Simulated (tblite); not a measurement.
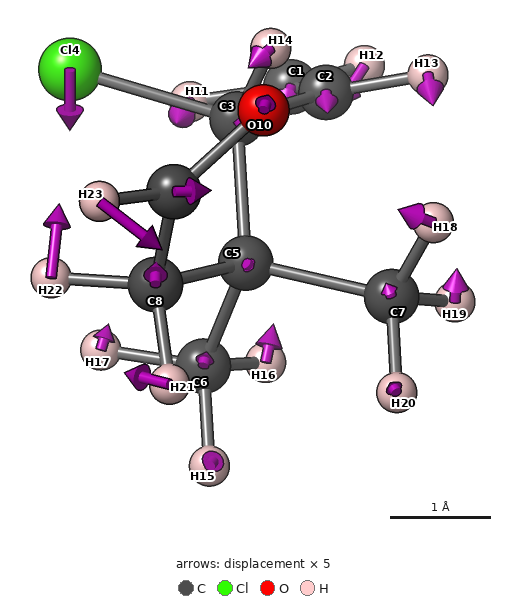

This is a relaxation of C$_{8}$H$_{13}$ClO. The starting structure is drawn; purple arrows show the displacements, 5 times their true length. The two geometries are superimposed by the best rigid fit.

A ball-and-stick model, seen from a free direction.

Theory: GFN2-xTB geometry optimisation, gas phase (tblite). 

### Describe the change and its energy.

The largest move after the best rigid fit is that of an H atom, 0.16 Å. By element the largest moves are H 0.16 Å, Cl 0.14 Å, C 0.08 Å, O 0.05 Å. Some distances before and after: C–C 1.539 → 1.496 Å, C–O 1.227 → 1.199 Å, C–C 1.560 → 1.533 Å, C–C 1.332 → 1.320 Å. Among the angles between lasting bonds that change: C–C–H 104.7° → 108.9°, C–C–H 115.3° → 112.0°, C–C–C 106.6° → 109.5°. Over 56 geometry steps the energy falls by 4.43 kcal/mol.

Cost: the GFN2-xTB geometry optimisation behind this (23 atoms in its input) took 0.93 s (wall time) on one thread of Intel Xeon Platinum 8259CL, with a peak memory of 0.18 GiB. The host was shared with other jobs.
